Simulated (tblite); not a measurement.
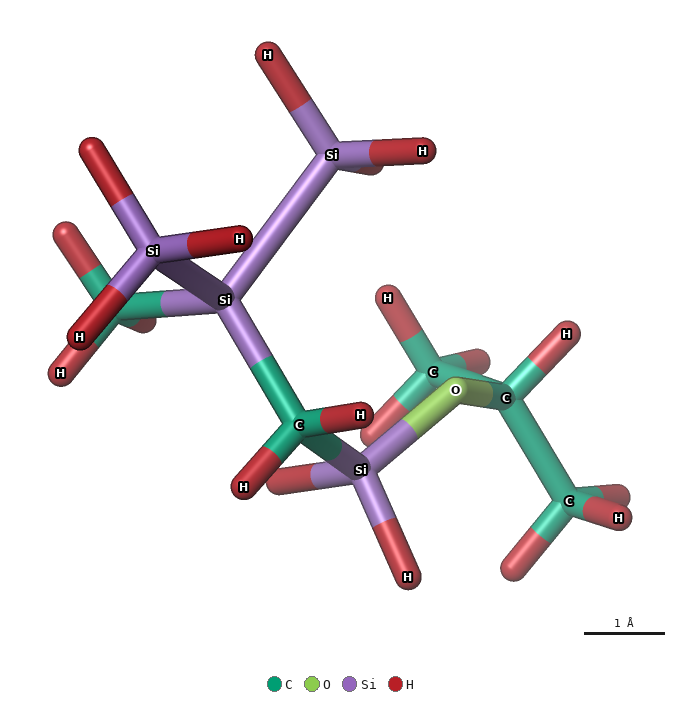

Figure 1. The starting structure (stick view, seen at a tilt).

**Geometry relaxation of C5H20OSi4**

The run: geometry relaxation of C5H20OSi4. Method and program: GFN2-xTB geometry optimisation, gas phase (tblite 0.8.0).

## Input
```
{"job": {"xc": "GFN2-xTB", "basis": "xTB", "kind": "relax"}, "charge": 0, "multiplicity": 1}
C      2.545500     1.696400     0.903900
C      2.760100     0.212500     0.647900
C      3.996800    -0.059600    -0.218100
O      1.586900    -0.466200     0.210900
Si     0.844900    -0.219900    -1.238500
C     -0.796400    -1.068300    -1.382300
Si    -2.016700    -0.331200    -0.204000
C     -2.371000     1.464700    -0.474900
Si    -1.517300    -0.710900     2.021200
Si    -4.013800    -1.505200    -0.460100
H      1.637000     1.855400     1.511300
H      2.391900     2.245800    -0.029600
H      3.387700     2.143300     1.434600
H      2.991500    -0.236600     1.634000
H      4.109800    -1.121400    -0.393000
H      3.891400     0.424500    -1.189100
H      4.897800     0.331700     0.255600
H      0.688200     1.232900    -1.470500
H      1.741000    -0.725000    -2.303900
H     -0.662300    -2.137900    -1.184200
H     -1.166300    -0.965200    -2.401500
H     -3.206900     1.810100     0.147900
H     -2.643500     1.658300    -1.509600
H     -1.516900     2.079700    -0.247200
H     -1.179600    -2.132900     2.235500
H     -2.712900    -0.362100     2.857300
H     -0.392200     0.161800     2.449400
H     -5.039900    -0.958000     0.459900
H     -3.782300    -2.944100    -0.186500
H     -4.470400    -1.344100    -1.859900
```

The first line tells a small driver script what to run in tblite; the rest is the geometry in Å.

Launch command:
```bash
OMP_NUM_THREADS=1 python <driver script> task.json out
```

## What the program printed
```
step      E/eV     max force
  0    -867.87007    2.287
  1    -868.02026    1.071
  2    -868.09245    0.458
  3    -868.12598    0.384
  4    -868.15521    0.495
  5    -868.18921    0.418
  6    -868.22621    0.342
  7    -868.25848    0.321
  8    -868.28059    0.307
  9    -868.29713    0.276
 10    -868.30936    0.192
 11    -868.31794    0.173
 12    -868.32512    0.173
 13    -868.33167    0.185
 14    -868.33762    0.165
 15    -868.34231    0.131
 16    -868.34548    0.138
 17    -868.34802    0.105
 18    -868.35062    0.129
 19    -868.35348    0.131
 20    -868.35633    0.100
 21    -868.35884    0.106
 22    -868.36109    0.104
 23    -868.36337    0.149
 24    -868.36562    0.137
 25    -868.36756    0.118
 26    -868.36916    0.094
 27    -868.37074    0.073
 28    -868.37259    0.104
 29    -868.37451    0.103
 30    -868.37600    0.084
 31    -868.37711    0.071
 32    -868.37831    0.089
 33    -868.37983    0.094
 34    -868.38150    0.094
 35    -868.38299    0.080
 36    -868.38420    0.073
 37    -868.38517    0.073
 38    -868.38601    0.068
 39    -868.38673    0.062
 40    -868.38738    0.062
 41    -868.38809    0.069
 42    -868.38886    0.058
 43    -868.38959    0.062
 44    -868.39025    0.049
 45    -868.39092    0.069
 46    -868.39172    0.070
 47    -868.39266    0.061
 48    -868.39362    0.075
 49    -868.39449    0.070
 50    -868.39523    0.067
 51    -868.39578    0.044
 52    -868.39615    0.036
 53    -868.39615    0.036
 54    -868.39631    0.029
 55    -868.39671    0.027
 56    -868.39683    0.026
 57    -868.39722    0.027
 58    -868.39744    0.030
 59    -868.39767    0.028
 60    -868.39790    0.032
 61    -868.39820    0.040
 62    -868.39849    0.034
 63    -868.39875    0.033
 64    -868.39901    0.036
 65    -868.39933    0.041
 66    -868.39967    0.048
 67    -868.39995    0.038
 68    -868.40016    0.031
 69    -868.40034    0.025
 70    -868.40055    0.029
 71    -868.40076    0.033
 72    -868.40095    0.028
 73    -868.40114    0.030
 74    -868.40137    0.032
 75    -868.40169    0.047
 76    -868.40208    0.058
 77    -868.40248    0.053
 78    -868.40286    0.038
 79    -868.40327    0.038
 80    -868.40377    0.054
 81    -868.40433    0.065
 82    -868.40488    0.056
 83    -868.40540    0.056
 84    -868.40593    0.050
 85    -868.40648    0.051
 86    -868.40704    0.049
 87    -868.40765    0.052
 88    -868.40834    0.058
 89    -868.40915    0.067
 90    -868.41005    0.082
 91    -868.41096    0.073
 92    -868.41189    0.064
 93    -868.41292    0.071
 94    -868.41406    0.089
 95    -868.41522    0.097
 96    -868.41592    0.092
 97    -868.41697    0.077
 98    -868.41790    0.059
 99    -868.41974    0.073
100    -868.42051    0.068
101    -868.42192    0.061
102    -868.42275    0.066
103    -868.42363    0.072
104    -868.42434    0.064
105    -868.42500    0.060
106    -868.42561    0.049
107    -868.42622    0.045
108    -868.42670    0.042
109    -868.42717    0.045
110    -868.42754    0.035
111    -868.42785    0.034
112    -868.42810    0.030
113    -868.42832    0.028
114    -868.42851    0.032
115    -868.42875    0.029
116    -868.42906    0.037
117    -868.42946    0.046
118    -868.42982    0.041
119    -868.43008    0.040
120    -868.43027    0.031
121    -868.43047    0.029
122    -868.43071    0.028
123    -868.43096    0.045
124    -868.43120    0.046
125    -868.43142    0.034
126    -868.43165    0.034
127    -868.43189    0.039
128    -868.43215    0.037
129    -868.43242    0.031
130    -868.43264    0.024
131    -868.43277    0.023
132    -868.43286    0.022
133    -868.43294    0.022
134    -868.43302    0.016
135    -868.43310    0.016
136    -868.43315    0.020
137    -868.43321    0.019
138    -868.43327    0.021
139    -868.43334    0.017
140    -868.43339    0.015
141    -868.43344    0.016
142    -868.43350    0.015
143    -868.43357    0.020
144    -868.43364    0.019
145    -868.43371    0.018
146    -868.43378    0.022
147    -868.43385    0.019
148    -868.43392    0.016
149    -868.43399    0.017
150    -868.43405    0.018
151    -868.43410    0.016
152    -868.43414    0.012
153    -868.43420    0.014
154    -868.43425    0.016
155    -868.43431    0.018
156    -868.43437    0.018
157    -868.43444    0.017
158    -868.43450    0.017
159    -868.43455    0.013
160    -868.43458    0.015
161    -868.43462    0.017
162    -868.43466    0.015
163    -868.43471    0.016
164    -868.43476    0.015
165    -868.43482    0.019
166    -868.43487    0.021
167    -868.43492    0.017
168    -868.43497    0.016
169    -868.43503    0.017
170    -868.43510    0.018
171    -868.43517    0.016
172    -868.43524    0.020
173    -868.43533    0.023
174    -868.43545    0.023
175    -868.43556    0.019
176    -868.43566    0.020
177    -868.43575    0.022
178    -868.43583    0.029
179    -868.43592    0.027
180    -868.43601    0.019
181    -868.43606    0.017
182    -868.43610    0.017
183    -868.43614    0.022
184    -868.43618    0.021
185    -868.43621    0.016
186    -868.43625    0.011
187    -868.43627    0.008
188    -868.43628    0.008
189    -868.43629    0.005
190    -868.43630    0.006
191    -868.43631    0.007
192    -868.43632    0.009
193    -868.43634    0.013
194    -868.43636    0.010
195    -868.43638    0.008
196    -868.43640    0.009
197    -868.43642    0.011
198    -868.43645    0.015
199    -868.43648    0.015
200    -868.43651    0.011
201    -868.43655    0.012
202    -868.43658    0.012
203    -868.43662    0.012
204    -868.43666    0.012
205    -868.43669    0.012
206    -868.43671    0.013
207    -868.43674    0.010
208    -868.43676    0.008
209    -868.43678    0.008
210    -868.43680    0.009
211    -868.43681    0.008
212    -868.43682    0.010
213    -868.43684    0.010
214    -868.43685    0.008
215    -868.43686    0.007
216    -868.43687    0.006
217    -868.43687    0.005
218    -868.43688    0.005
219    -868.43688    0.004
220    -868.43688    0.005
221    -868.43689    0.005
222    -868.43689    0.005
223    -868.43690    0.006
224    -868.43690    0.008
225    -868.43691    0.006
226    -868.43691    0.005
227    -868.43692    0.006
228    -868.43692    0.005
229    -868.43693    0.006
230    -868.43693    0.004
231    -868.43693    0.004
232    -868.43693    0.003
```

## Trajectory as extended XYZ (Å, eV, eV/Å), 3 of the 12 frames kept, from step=0 to step=232
```
30
Properties=species:S:1:pos:R:3:forces:R:3 step=0 energy=-867.87007
C     2.5455    1.6964    0.9039   -0.6580   0.4880  -0.1260
C     2.7601    0.2125    0.6479    0.2530  -0.5810   0.7110
C     3.9968   -0.0596   -0.2181   -0.3160   0.3740  -0.3610
O     1.5869   -0.4662    0.2109    0.0960   0.5750  -0.5770
Si    0.8449   -0.2199   -1.2385    1.5540   0.4970  -0.0560
C    -0.7964   -1.0683   -1.3823    0.3880  -0.7080  -0.4040
Si   -2.0167   -0.3312   -0.2040   -1.3060  -1.2300   1.4190
C    -2.3710    1.4647   -0.4749   -0.5270   1.1070  -0.2570
Si   -1.5173   -0.7109    2.0212    0.2270   0.3250   0.2420
Si   -4.0138   -1.5052   -0.4601    0.0500   0.1130  -0.2610
H     1.6370    1.8554    1.5113    0.4030  -0.1970  -0.1970
H     2.3919    2.2458   -0.0296    0.1320  -0.1620   0.0810
H     3.3877    2.1433    1.4346   -0.0590  -0.2250  -0.1090
H     2.9915   -0.2366    1.6340   -0.2450  -0.0800  -0.1080
H     4.1098   -1.1214   -0.3930   -0.0010  -0.1420   0.0850
H     3.8914    0.4245   -1.1891   -0.0500   0.0140   0.0330
H     4.8978    0.3317    0.2556   -0.1980  -0.0860   0.0670
H     0.6882    1.2329   -1.4705   -0.0390  -0.1570  -0.0300
H     1.7410   -0.7250   -2.3039   -0.0820   0.0560   0.0460
H    -0.6623   -2.1379   -1.1842   -0.1740   0.2190  -0.0900
H    -1.1663   -0.9652   -2.4015    0.2150  -0.0760  -0.0210
H    -3.2069    1.8101    0.1479    0.2850  -0.1310  -0.1810
H    -2.6435    1.6583   -1.5096   -0.0260   0.1110  -0.0380
H    -1.5169    2.0797   -0.2472    0.2310   0.2950   0.0680
H    -1.1796   -2.1329    2.2355   -0.0360   0.2810   0.1390
H    -2.7129   -0.3621    2.8573    0.4900  -0.1780  -0.1780
H    -0.3922    0.1618    2.4494   -0.2670  -0.3110   0.1720
H    -5.0399   -0.9580    0.4599    0.1230  -0.2870  -0.2840
H    -3.7823   -2.9441   -0.1865   -0.2690   0.3000  -0.0770
H    -4.4704   -1.3441   -1.8599   -0.1950  -0.2060   0.2900
30
Properties=species:S:1:pos:R:3:forces:R:3 step=126 energy=-868.43165
C     2.3290    1.7394    0.9096    0.0000   0.0020  -0.0070
C     2.4324    0.2282    0.7310    0.0050  -0.0050  -0.0050
C     3.7298   -0.1599    0.0322    0.0040   0.0020  -0.0050
O     1.3073   -0.2506    0.0449   -0.0060   0.0000   0.0150
Si    0.9178   -0.2021   -1.5278   -0.0040  -0.0040   0.0130
C    -0.7979   -0.9894   -1.5051   -0.0220  -0.0040   0.0100
Si   -1.9783   -0.3915   -0.1102   -0.0180   0.0080  -0.0080
C    -2.2473    1.4833   -0.4325    0.0080  -0.0100   0.0060
Si   -1.0068   -0.6727    1.9930   -0.0210   0.0050  -0.0260
Si   -4.0181   -1.4778   -0.4608    0.0090   0.0000   0.0130
H     1.3984    1.9851    1.4142   -0.0050   0.0140  -0.0090
H     2.3362    2.2204   -0.0650    0.0130   0.0280  -0.0010
H     3.1604    2.1125    1.5012    0.0100  -0.0100  -0.0080
H     2.3988   -0.2520    1.7195   -0.0120  -0.0080  -0.0110
H     3.7515   -1.2329   -0.1397   -0.0030   0.0030   0.0060
H     3.7988    0.3459   -0.9279   -0.0010   0.0080   0.0000
H     4.5847    0.1179    0.6431   -0.0070   0.0010   0.0070
H     0.8925    1.1645   -2.0710   -0.0020   0.0060   0.0230
H     1.8616   -0.9689   -2.3520    0.0190  -0.0160  -0.0160
H    -0.6887   -2.0704   -1.4187    0.0120  -0.0100   0.0020
H    -1.2563   -0.8173   -2.4782    0.0020   0.0050  -0.0040
H    -2.9745    1.9044    0.2572    0.0100  -0.0060   0.0040
H    -2.6092    1.6704   -1.4408    0.0060  -0.0090   0.0090
H    -1.3200    2.0375   -0.3123   -0.0020   0.0030  -0.0030
H    -0.0666   -1.7895    2.1033    0.0020  -0.0140  -0.0020
H    -2.0556   -0.9555    2.9883    0.0050  -0.0010  -0.0030
H    -0.3153    0.5097    2.5230   -0.0020   0.0020   0.0030
H    -5.0715   -0.9900    0.4348   -0.0050   0.0090   0.0090
H    -3.9371   -2.9233   -0.2241    0.0080  -0.0090   0.0060
H    -4.5739   -1.3469   -1.8127   -0.0040   0.0100  -0.0180
30
Properties=species:S:1:pos:R:3:forces:R:3 step=232 energy=-868.43693
C     2.3309    1.8365    0.7791    0.0000   0.0010   0.0010
C     2.3816    0.3123    0.7340    0.0000   0.0020   0.0000
C     3.6910   -0.1770    0.1272    0.0000   0.0000   0.0000
O     1.2679   -0.1931    0.0485    0.0010   0.0000   0.0000
Si    0.9097   -0.2054   -1.5328    0.0010  -0.0010  -0.0010
C    -0.8012   -1.0059   -1.5193    0.0010  -0.0010  -0.0010
Si   -1.9708   -0.4268   -0.1075    0.0000   0.0020  -0.0010
C    -2.1888    1.4638   -0.3597    0.0000  -0.0020   0.0000
Si   -0.9777   -0.8001    1.9682    0.0010  -0.0010   0.0030
Si   -4.0418   -1.4429   -0.4700   -0.0010   0.0010   0.0000
H     1.3768    2.1609    1.1867    0.0010   0.0010   0.0010
H     2.4368    2.2394   -0.2253    0.0000  -0.0030   0.0010
H     3.1321    2.2219    1.4038    0.0000   0.0000   0.0000
H     2.2918   -0.0796    1.7570    0.0010   0.0010  -0.0020
H     3.6783   -1.2607    0.0452    0.0000  -0.0010  -0.0010
H     3.8208    0.2457   -0.8662   -0.0020   0.0010   0.0000
H     4.5279    0.1207    0.7533    0.0000   0.0000   0.0000
H     0.8809    1.1474   -2.1084    0.0010   0.0000   0.0010
H     1.8795   -0.9877   -2.3136    0.0000   0.0000  -0.0020
H    -0.6842   -2.0874   -1.4478   -0.0010  -0.0010   0.0010
H    -1.2624   -0.8229   -2.4891    0.0000   0.0000   0.0000
H    -2.8645    1.8867    0.3796    0.0020  -0.0010  -0.0020
H    -2.5941    1.6945   -1.3419    0.0020   0.0010   0.0020
H    -1.2375    1.9816   -0.2711   -0.0020   0.0000   0.0000
H    -0.0272   -1.9143    2.0089   -0.0010   0.0010   0.0000
H    -2.0089   -1.1452    2.9624    0.0000   0.0000  -0.0010
H    -0.2919    0.3621    2.5478   -0.0010  -0.0010   0.0010
H    -5.0681   -0.9465    0.4528   -0.0010  -0.0010   0.0000
H    -3.9982   -2.8964   -0.2736    0.0000   0.0000   0.0000
H    -4.6069   -1.2532   -1.8121    0.0000   0.0010   0.0010
```

## Results in brief

| quantity | value |
| --- | --- |
| outcome | converged |
| total energy | −868.4369 eV |
| hardware | 1 CPU thread, shared host |
| wall time | 8.1 s |
| peak memory | 1.1 GiB |

Hardware: one thread of Intel Xeon Platinum 8259CL. The machine was shared with other jobs.
